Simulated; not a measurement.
# Zr2N: from a guess to a relaxed structure, part 3 of 3

The task: take a trial cell of Zr2N to zero force and stress.

DFT PBE, scalar-relativistic, plane waves, PAW. Earlier steps stand in the parts before.

## (5) Final relaxation

The end of the coarse run is made exact in the group found at a tolerance of 0.06 Å and reduced to its primitive cell.

The input, input.yaml:

```yaml
crystal:
  lattice:
    - [3.2832723452, 0.0, 0.0]
    - [0.0, 3.2832723452, 0.0]
    - [0.0, 0.0, 4.4676381628]
  atoms:
    - { symbol: Zr, position: [0.5, 0.5, 0.0] }
    - { symbol: Zr, position: [0.0, 0.0, 0.5] }
    - { symbol: "N", position: [0.5, 0.5, 0.5] }
basis:
  ecutwfc: 420
kpoints:
  mp_grid: { grid: [14, 14, 10] }
hamiltonian:
  xc: pbe
scf:
  occupations: { method: gaussian, width: 0.1 }
output:
  forces: true
  stress: true
  eigenvalues: true
  write_density: true
  write_potential: true
  elf: true
  volumetric_format: npy
relax:
  adjacent_minimum: "off"
  f_tol: 0.01
  max_steps: 80
  cell: { stress_tol: 0.05 }
```

The run is started by

```console
> dft run input.yaml --threads 1 --pin off --max-ram 2560MiB --backend cpu --events-out ev --progress --plain --runs-dir out
```

What it wrote:

```text
Warning: RAYON_NUM_THREADS=1 ignored (pool sized by the plan → 1); use --threads N
Engine: dft, x86_64-unknown-linux-gnu
Pseudopotentials: kind: paw
Pseudopotential: Zr, paw, valence charge 12, recommended cutoff 420 eV (normal), Zr.paw
Pseudopotential: N, paw, valence charge 5, recommended cutoff 420 eV (normal), N.paw
Functional definition: PBE
  parameter kappa = 0.804
  parameter beta = 0.06672455060314922
  exchange = pbe_x(kappa = kappa, mu = beta*pi^2/3)
  correlation = pbe_c(beta = beta)
Crystal: 3 atoms, lattice volume = 48.161 Å³
Basis set: ecut = 420 eV, 959 PW (Γ), exchange–correlation on 48×48×60 points (8 copies of the dense FFT grid, shifted against one another)
Bands: 19, of which v1, the nominal top of the filled ones, is band 15 counted from 1 (14 counted from 0)
Symmetry: 16 space group operations
Space group: P4/mmm (ITA 123), of the structure as read, at distance tolerance 3.6e-5 Å
k-points: 216 of 1960
Non-local potential: Zr, projectors of the file, l = 0: 3, l = 1: 2, l = 2: 2, l = 3: 2
Non-local potential: N, projectors of the file, l = 0: 2, l = 1: 2, l = 2: 1
PAW form: soft (Blöchl's): semilocal exchange-correlation on the pseudo side does not see the compensation charge
PAW one-centre angular grid: Zr, 590 points (default); XC on 64 Gauss nodes
PAW one-centre angular grid: N, 110 points (default); XC on 64 Gauss nodes
Initial density: superposition of atomic densities (neutral atoms: chi_scale 0, normalization atom), corrected by the library's trained network
Initial wavefunctions: pseudopotential atomic-orbital guess
Functional: x = pbe(κ = 0.804, μ = 0.2195149727645171), c = pbe(β = 0.06672455060314922)
SCF iter   1: F=—  HF=-8755.189543 eV  |F-HF|=—  |Δ(HF+E_count)|=         —  Δρ=9.97e-3  dr2=5.83e-2  ethr=1.77e-3  ⟨swp⟩=4.7  Hψ=16397  notcnv=0
preconditioner: auto → Kerker (q_TF=auto, 2.507 Å⁻¹)  [metal: Δε(μ)=0.003 eV  Ē_g=7.130 eV  σ=0.100 eV  W_gap=0.02  n_scr=14 (ndim 8)  ℏωp=19.3 eV  f_vac=0.000  D(μ)=1.80/eV (n_scr^D=14)]
SCF iter   2: F=—  HF=-8755.178751 eV  |F-HF|=—  |Δ(HF+E_count)|=   1.08e-2  Δρ=4.23e-3  dr2=6.63e-3  ethr=2.01e-4  ⟨swp⟩=1.7  Hψ=6105  notcnv=0
SCF iter   3: F=—  HF=-8755.178308 eV  |F-HF|=—  |Δ(HF+E_count)|=   4.43e-4  Δρ=2.11e-3  dr2=2.00e-3  ethr=2.29e-5  ⟨swp⟩=1.5  Hψ=4246  notcnv=0
SCF iter   4: F=—  HF=-8755.178126 eV  |F-HF|=—  |Δ(HF+E_count)|=   1.82e-4  Δρ=5.33e-4  dr2=1.54e-4  ethr=6.91e-6  ⟨swp⟩=2.0  Hψ=4620  notcnv=0
SCF iter   5: F=—  HF=-8755.178096 eV  |F-HF|=—  |Δ(HF+E_count)|=   2.96e-5  Δρ=1.44e-4  dr2=1.03e-5  ethr=5.32e-7  ⟨swp⟩=2.3  Hψ=5199  notcnv=0
SCF iter   6: F=—  HF=-8755.178236 eV  |F-HF|=—  |Δ(HF+E_count)|=   1.39e-4  Δρ=2.95e-5  dr2=4.10e-7  ethr=3.55e-8  ⟨swp⟩=2.0  Hψ=5493  notcnv=0
SCF iter   7: F=-8755.178236 eV  HF=-8755.178236 eV  |F-HF|=1.48e-8  |Δ(HF+E_count)|=   1.34e-8  Δρ=5.97e-6  dr2=2.27e-8  ethr=3.45e-10  ⟨swp⟩=8.4  Hψ=24250  notcnv=0
the search or the solves at the SCF's close seem to have found levels that the self-consistency loop had missed (the run counts 1). By its estimate they hold under 1e-12 electrons; where the run keeps them, the occupations were computed again with them
SCF 1 converged in 7 iterations: F = -8755.178236 eV  dr2 = 2.27e-8
relax step   1: F+E_penalty+E_count = -8755.17823568 eV  Δ(F+E_penalty+E_count) = +0.000e0 eV  max|allowed force component| = 1.104e-29 eV/Å  Δτ_max = 0.0000 Å  P = -0.038 GPa  Ω = 48.161 Å³  (7 SCF iters, dr2 threshold 1.00e-7 eV, accepted)
Crystal: 3 atoms, lattice volume = 48.073 Å³
Initial density: handed on by an earlier stage of this run
Initial wavefunctions: those handed on with the density
iter 1 solved again at ethr=8.73e-7 eV; its pass at ethr=3.10e-3 eV (dr2=2.53e-4 eV) is discarded
SCF iter   1: F=—  HF=-8755.180364 eV  |F-HF|=—  |Δ(HF+E_count)|=         —  Δρ=1.12e-3  dr2=3.49e-4  ethr=8.73e-7  ⟨swp⟩=2.1  Hψ=24930  notcnv=0
preconditioner: auto → Kerker (q_TF=auto, 2.508 Å⁻¹)  [metal: Δε(μ)=0.014 eV  Ē_g=7.072 eV  σ=0.100 eV  W_gap=0.08  n_scr=14 (ndim 8)  ℏωp=19.3 eV  f_vac=0.000  D(μ)=1.73/eV (n_scr^D=14)]
SCF iter   2: F=—  HF=-8755.180299 eV  |F-HF|=—  |Δ(HF+E_count)|=   6.51e-5  Δρ=6.23e-4  dr2=1.02e-4  ethr=8.73e-7  ⟨swp⟩=1.2  Hψ=4141  notcnv=0
SCF iter   3: F=—  HF=-8755.180415 eV  |F-HF|=—  |Δ(HF+E_count)|=   1.17e-4  Δρ=1.06e-4  dr2=6.16e-6  ethr=3.52e-7  ⟨swp⟩=2.0  Hψ=4816  notcnv=0
SCF iter   4: F=—  HF=-8755.180415 eV  |F-HF|=—  |Δ(HF+E_count)|=   8.50e-7  Δρ=4.38e-5  dr2=6.38e-7  ethr=2.12e-8  ⟨swp⟩=2.0  Hψ=5321  notcnv=0
SCF iter   5: F=-8755.180414 eV  HF=-8755.180414 eV  |F-HF|=7.10e-8  |Δ(HF+E_count)|=   3.73e-8  Δρ=1.58e-5  dr2=1.24e-7  ethr=1.03e-9  ⟨swp⟩=8.7  Hψ=26729  notcnv=0
the search or the solves at the SCF's close seem to have found levels that the self-consistency loop had missed (the run counts 1). By its estimate they hold under 1e-12 electrons; where the run keeps them, the occupations were computed again with them
SCF 2 converged in 5 iterations: F = -8755.180414 eV  dr2 = 1.24e-7
relax step   2: F+E_penalty+E_count = -8755.18041443 eV  Δ(F+E_penalty+E_count) = -2.179e-3 eV  max|allowed force component| = 6.179e-30 eV/Å  Δτ_max = 0.0000 Å  P = +0.129 GPa  Ω = 48.073 Å³  energy of the carried Pulay correction = +1.026e-4 eV  (5 SCF iters, dr2 threshold 3.00e-7 eV, accepted)
Crystal: 3 atoms, lattice volume = 48.213 Å³
Basis set: ecut = 420 eV, 967 PW (Γ), exchange–correlation on 48×48×60 points (8 copies of the dense FFT grid, shifted against one another)
iter 1 solved again at ethr=9.82e-7 eV; its pass at ethr=3.10e-3 eV (dr2=2.85e-4 eV) is discarded
SCF iter   1: F=—  HF=-8755.180482 eV  |F-HF|=—  |Δ(HF+E_count)|=         —  Δρ=9.95e-4  dr2=3.35e-4  ethr=9.82e-7  ⟨swp⟩=2.0  Hψ=24862  notcnv=0
preconditioner: auto → Kerker (q_TF=auto, 2.507 Å⁻¹)  [metal: Δε(μ)=0.022 eV  Ē_g=7.056 eV  σ=0.100 eV  W_gap=0.13  n_scr=14 (ndim 8)  ℏωp=19.3 eV  f_vac=0.000  D(μ)=1.74/eV (n_scr^D=14)]
SCF iter   2: F=—  HF=-8755.180414 eV  |F-HF|=—  |Δ(HF+E_count)|=   6.75e-5  Δρ=5.17e-4  dr2=7.63e-5  ethr=9.82e-7  ⟨swp⟩=2.0  Hψ=5130  notcnv=0
SCF iter   3: F=—  HF=-8755.180542 eV  |F-HF|=—  |Δ(HF+E_count)|=   1.27e-4  Δρ=1.73e-4  dr2=1.19e-5  ethr=2.63e-7  ⟨swp⟩=2.0  Hψ=4965  notcnv=0
SCF iter   4: F=—  HF=-8755.180539 eV  |F-HF|=—  |Δ(HF+E_count)|=   2.41e-6  Δρ=4.12e-5  dr2=5.14e-7  ethr=4.10e-8  ⟨swp⟩=2.0  Hψ=5222  notcnv=0
SCF iter   5: F=-8755.180539 eV  HF=-8755.180539 eV  |F-HF|=1.03e-8  |Δ(HF+E_count)|=   2.95e-8  Δρ=1.20e-5  dr2=4.92e-8  ethr=1.03e-9  ⟨swp⟩=7.8  Hψ=23260  notcnv=0
SCF 3 converged in 5 iterations: F = -8755.180539 eV  dr2 = 4.92e-8
relax step   3: F+E_penalty+E_count = -8755.18053941 eV  Δ(F+E_penalty+E_count) = -1.250e-4 eV  max|allowed force component| = 6.705e-30 eV/Å  Δτ_max = 0.0000 Å  P = -0.476 GPa  Ω = 48.213 Å³  energy of the carried Pulay correction = -6.378e-5 eV  (5 SCF iters, dr2 threshold 3.00e-7 eV, accepted)
Crystal: 3 atoms, lattice volume = 48.084 Å³
iter 1 solved again at ethr=1.90e-7 eV; its pass at ethr=3.10e-3 eV (dr2=5.50e-5 eV) is discarded
SCF iter   1: F=—  HF=-8755.180753 eV  |F-HF|=—  |Δ(HF+E_count)|=         —  Δρ=2.85e-4  dr2=4.48e-5  ethr=1.90e-7  ⟨swp⟩=2.7  Hψ=24554  notcnv=0
preconditioner: auto → Kerker (q_TF=auto, 2.508 Å⁻¹)  [metal: Δε(μ)=0.019 eV  Ē_g=7.073 eV  σ=0.100 eV  W_gap=0.11  n_scr=14 (ndim 8)  ℏωp=19.3 eV  f_vac=0.000  D(μ)=1.75/eV (n_scr^D=14)]
SCF iter   2: F=—  HF=-8755.180890 eV  |F-HF|=—  |Δ(HF+E_count)|=   1.37e-4  Δρ=5.65e-5  dr2=1.07e-6  ethr=1.55e-7  ⟨swp⟩=2.0  Hψ=5211  notcnv=0
SCF iter   3: F=—  HF=-8755.180889 eV  |F-HF|=—  |Δ(HF+E_count)|=   1.37e-7  Δρ=3.20e-5  dr2=3.62e-7  ethr=1.03e-9  ⟨swp⟩=8.4  Hψ=26171  notcnv=0
SCF iter   4: F=-8755.180889 eV  HF=-8755.180889 eV  |F-HF|=1.53e-10  |Δ(HF+E_count)|=   5.56e-8  Δρ=4.54e-6  dr2=7.43e-9  ethr=1.03e-9  ⟨swp⟩=8.3  Hψ=25271  notcnv=0
SCF 4 converged in 4 iterations: F = -8755.180889 eV  dr2 = 7.43e-9
relax step   4: F+E_penalty+E_count = -8755.18088932 eV  Δ(F+E_penalty+E_count) = -3.499e-4 eV  max|allowed force component| = 4.483e-29 eV/Å  Δτ_max = 0.0000 Å  P = -0.005 GPa  Ω = 48.084 Å³  energy of the carried Pulay correction = +8.913e-5 eV  (4 SCF iters, dr2 threshold 3.00e-7 eV, accepted)
Basis set: ecut = 420 eV, 967 PW (Γ), exchange–correlation on 48×48×64 points (8 copies of the dense FFT grid, shifted against one another)
Initial wavefunctions: pseudopotential atomic-orbital guess (no wavefunctions were taken with the density)
iter 1 solved again at ethr=6.87e-8 eV; its pass at ethr=3.10e-3 eV (dr2=1.99e-5 eV) is discarded
SCF iter   1: F=—  HF=-8755.180886 eV  |F-HF|=—  |Δ(HF+E_count)|=         —  Δρ=3.43e-5  dr2=5.79e-8  ethr=6.87e-8  ⟨swp⟩=3.3  Hψ=28483  notcnv=0
preconditioner: auto → Kerker (q_TF=auto, 2.508 Å⁻¹)  [metal: Δε(μ)=0.020 eV  Ē_g=7.071 eV  σ=0.100 eV  W_gap=0.11  n_scr=14 (ndim 8)  ℏωp=19.3 eV  f_vac=0.000  D(μ)=1.74/eV (n_scr^D=14)]
SCF iter   2: F=—  HF=-8755.180843 eV  |F-HF|=—  |Δ(HF+E_count)|=   4.30e-5  Δρ=1.79e-5  dr2=1.77e-8  ethr=2.00e-10  ⟨swp⟩=2.4  Hψ=7248  notcnv=0
SCF iter   3: F=—  HF=-8755.180843 eV  |F-HF|=—  |Δ(HF+E_count)|=   8.20e-8  Δρ=3.79e-6  dr2=6.06e-9  ethr=6.10e-11  ⟨swp⟩=2.0  Hψ=5523  notcnv=0
SCF iter   4: F=—  HF=-8755.180843 eV  |F-HF|=—  |Δ(HF+E_count)|=  4.18e-11  Δρ=1.00e-6  dr2=2.56e-10  ethr=2.09e-11  ⟨swp⟩=2.0  Hψ=5059  notcnv=0
SCF iter   5: F=—  HF=-8755.180843 eV  |F-HF|=—  |Δ(HF+E_count)|=  1.15e-10  Δρ=4.56e-7  dr2=4.82e-11  ethr=1.00e-12  ⟨swp⟩=1.7  Hψ=4383  notcnv=0
SCF iter   6: F=-8755.180843 eV  HF=-8755.180843 eV  |F-HF|=1.82e-12  |Δ(HF+E_count)|=  2.55e-11  Δρ=6.27e-8  dr2=4.54e-13  ethr=1.00e-12  ⟨swp⟩=5.0  Hψ=16774  notcnv=0
SCF 5 converged in 6 iterations: F = -8755.180843 eV  dr2 = 4.54e-13
relax step   5: F+E_penalty+E_count = -8755.18084319 eV  Δ(F+E_penalty+E_count) = +4.613e-5 eV  max|allowed force component| = 2.682e-29 eV/Å  Δτ_max = 0.0000 Å  P = -0.008 GPa  Ω = 48.084 Å³  stress off target by 1.67e-2 GPa  SCF on the basis re-selected at this cell (its energy is not comparable with the rows above)  (6 SCF iters)
basis re-selected at this cell: Δ(F+E_penalty+E_count) = +4.613e-5 eV, ΔP = -0.003 GPa vs the last step (what re-selecting the basis moved, of the pressure what is left beyond the Pulay correction that the steps carried, after the strain that the cell walked since its last selection, with what the two solves' SCF thresholds leave and, on support functions, any second-order correction that the steps lacked; it is no measure of the basis error at this ecutwfc). The dense FFT grid was sized anew with the basis: this SCF ran on 24×24×32 points, the steps before it on 24×24×30, so part of this shift can come from that change (see relax.cell in the input reference). This SCF's stress stands 1.67e-2 GPa from its target on what of the cell is left free (relax.cell.stress_tol is 5.00e-2 GPa) and its largest allowed force component is 2.68e-29 eV/Å (relax.f_tol is 1.00e-2 eV/Å): within both
SCF converged after 6 iterations
Free energy (F): -8755.180843 eV
Harris-Foulkes:  -8755.180843 eV  (|F-HF|=1.82e-12)
Internal energy: -8755.172120 eV  (E = F + TS)
E sigma→0 (E₀):  -8755.176482 eV
Entropy (-TS):   -0.008723 eV (-2.908 meV/atom)
Fermi energy:    15.159188 eV
--- Per-component energies (eV) ---
  E_band       = -137.904233
  E_kinetic    = 799.592127
  E_local      = -1344.256952  (includes V_loc(G=0)·N_el)
  E_nonlocal   = 203.445381
  E_hartree    = 421.564667
  E_xc         = -385.447762
  E_vxc        = -461.028111  (∫ρ·V_xc dr)
  E_paw        = -6034.501312  (= ΣΔE_a)
  E_vpaw       = -178.786152  (= ΣTr[D̂ρ^β])
  E_aug_tail   = 0.000139  (compensation charges beyond the density's cutoff)
  E_ewald      = -2415.568408
  E_smearing   = -0.008723  (= −TS)
  E_closure    = 0.000000  (closes the sum)
  Σ components = -8755.180843   (vs F -8755.180843, Δ=0.00e0)
--- Forces (eV/Å), atoms counted from 1 ---
  atom   1  Zr    -0.00000000     0.00000000    -0.00000000
  atom   2  Zr     0.00000000     0.00000000     0.00000000
  atom   3  N      0.00000000     0.00000000    -0.00000000
  max |Σ_I F_I| component: 3.00e-29 eV/Å
--- Stress (GPa, compression-positive) ---
       -0.016730       0.000000      -0.000000
        0.000000      -0.016730      -0.000000
       -0.000000      -0.000000       0.010116
  P = ⅓ Tr σ = -0.0078 GPa (-0.078 kbar)
--- Band table (eV; the first three rows and the last of 216) ---
  k-point 0: bands = ["-33.7153", "-33.2972", "-12.0530", "-11.6780", "-11.6780", "-11.1620", "-11.0919", "-11.0919", "-0.2058", "10.8571", "12.2115", "12.6832", "12.8249", "12.8249", "15.7632", "15.7632", "16.0516", "17.6647", "18.0624"]
  k-point 1: bands = ["-33.7133", "-33.2991", "-12.0366", "-11.6730", "-11.6730", "-11.1901", "-11.0973", "-11.0973", "-0.1413", "10.8949", "12.0059", "12.7364", "12.7665", "12.7665", "15.8896", "15.8896", "15.9237", "17.6965", "18.0005"]
  k-point 2: bands = ["-33.7082", "-33.3044", "-11.9879", "-11.6592", "-11.6592", "-11.2691", "-11.1119", "-11.1119", "0.0329", "10.8281", "11.7077", "12.6294", "12.6294", "12.8936", "15.5822", "16.2203", "16.2203", "17.6627", "17.7870"]
  k-point 215: bands = ["-33.6088", "-33.2434", "-12.0498", "-12.0498", "-11.6105", "-11.5387", "-11.5387", "-11.5182", "0.7727", "10.4042", "11.0639", "11.0639", "13.6452", "14.4207", "14.4207", "17.4419", "17.5199", "17.5199", "20.2125"]
--- Relaxed structure (4 steps of the walk, 4 accepted, 1 SCFs on fresh bases) ---
  F+E_penalty+E_count = -8755.18084319 eV   max|allowed force component| = 2.682e-29 eV/Å   (the final SCF, on the basis selected at the relaxed cell)
  cell:  # Å, volume = 48.0841 Å³
    - [3.2673015053473375, 2.172501762785491e-34, 0.0]
    - [2.172501762785491e-34, 3.2673015053473375, 0.0]
    - [0.0, 0.0, 4.504258216331309]
  atoms:
    - { symbol: Zr, position: [0.49999999999999994, 0.49999999999999994, 0.0] }
    - { symbol: Zr, position: [3.818935833057515e-37, 3.8189358330575174e-38, 0.5] }
    - { symbol: N, position: [0.49999999999999994, 0.49999999999999994, 0.5] }
```

It took 22 s on 1 thread of AMD EPYC 9R45 (Zen 5), shared host; peak memory 0.51 GiB.

Step by step:

```csv
step,E - E(step 1) (eV/cell),largest force component (eV/Å),pressure (GPa),volume (Å³)
1,0.0000,0.0000,-0.04,48.16
2,-0.0022,0.0000,0.13,48.07
3,-0.0023,0.0000,-0.48,48.21
4,-0.0027,0.0000,-0.01,48.08
5,-0.0026,0.0000,-0.01,48.08
```

Step 1 is the start. Step 5 repeats the geometry before it on a plane-wave basis chosen anew for that cell, so its energy need not be comparable with the rows above.

|  | before | after | change |
| --- | --- | --- | --- |
| a (Å) | 3.283 | 3.267 | -0.5 % |
| b (Å) | 3.283 | 3.267 | -0.5 % |
| c (Å) | 4.468 | 4.504 | +0.8 % |
| volume (Å³/atom) | 16.05 | 16.03 | -0.2 % |
| shortest distance (Å) | 2.234 | 2.252 | +0.8 % |
| space group (0.01 Å) | P4/mmm | P4/mmm | same |

Forces and stress were held to the start's 16 operations: a distortion of lower symmetry was not tested.

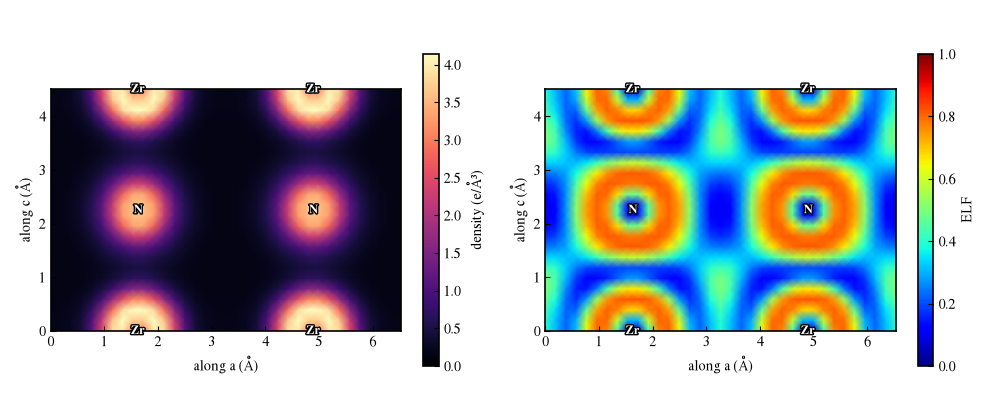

Density (left) and ELF (right) in a lattice plane of the grid's cell (edges 3.27 and 4.50 Å, at 0.500 of the third edge), which holds Zr and N. Only atoms in the plane are labelled. Both are smooth fields of the valence electrons: close to the nuclei they are not physical.

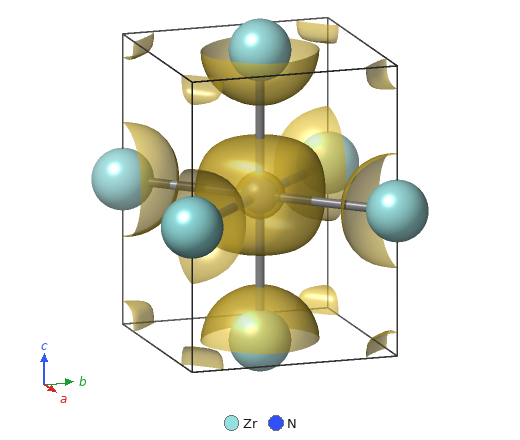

Surface of ELF = 0.58, drawn in one cell.

The highest ELF values outside the cores: 0.82 in the shell around N, 0.6 Å from N; 0.64 between the atoms, 2.3 Å from Zr.

## (6) Outcome

This closing draws on all 3 parts. Changes of volume or cell count from the first structure of part 1.

| quantity | value |
| --- | --- |
| symmetry at the end (tolerance 0.05 Å) | space group P4/mmm (No. 123) |
| conventional cell | a = 3.267 Å, b = 3.267 Å, c = 4.504 Å, α = 90.00°, β = 90.00°, γ = 90.00° |
| volume | 16.03 Å³/atom |
| energy over the elements (uncorrected; H, N, O, F and Cl as molecules) | -1.16 eV/atom |
| gap on the mesh | none (metal) |

What this shows: The symmetry goes from space group Amm2 (No. 38) to space group P4/mmm (No. 123), and the volume per atom shrinks by 3.2 % from the first guess. A negative formation energy is needed for stability but isn't enough; other structures and compounds were not set against it here. No finished test with a distortion of lower symmetry is shown, so the end may be a saddle point. A spin-polarised run here lost its starting moments, which speaks against magnetism, though one start doesn't rule it out. Other magnetic orders were not searched.
